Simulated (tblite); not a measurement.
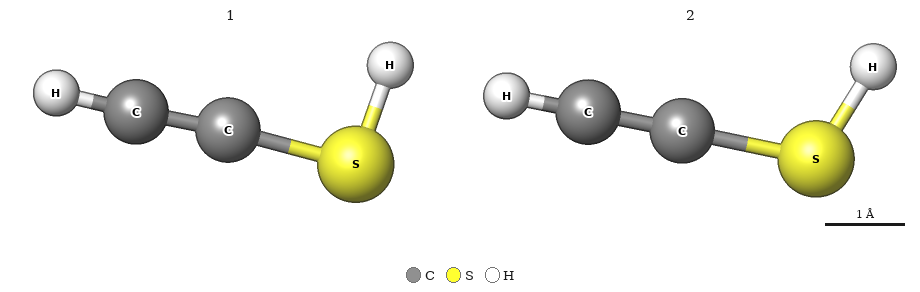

Two geometries of C$_{2}$H$_{2}$S, drawn at one scale. One is the start of a relaxation, the other its converged end. Style: ball-and-stick. Shown face on.

These are results of tblite 0.8.0, GFN2-xTB geometry optimisation, gas phase, not measurements. 

Which of the two is the end point?

Structure 1 is the relaxed one. The energy falls by 28.5 kJ/mol in 18 geometry steps. The largest move after the best rigid fit is that of an H atom, 0.30 Å. Largest moves by element: H 0.30 Å, C 0.10 Å, S 0.07 Å. Near-neighbour distances that change, for instance: C–S 1.751 → 1.694 Å, H–S 1.387 → 1.338 Å, C–C 1.231 → 1.200 Å, C–H 1.064 → 1.049 Å. Bond angles that change, for instance: C–S–H 110.5° → 94.7°, C–C–S 178.7° → 176.2°. The run took 0.05 s on 1 thread of Arm Neoverse V1, on a shared host.
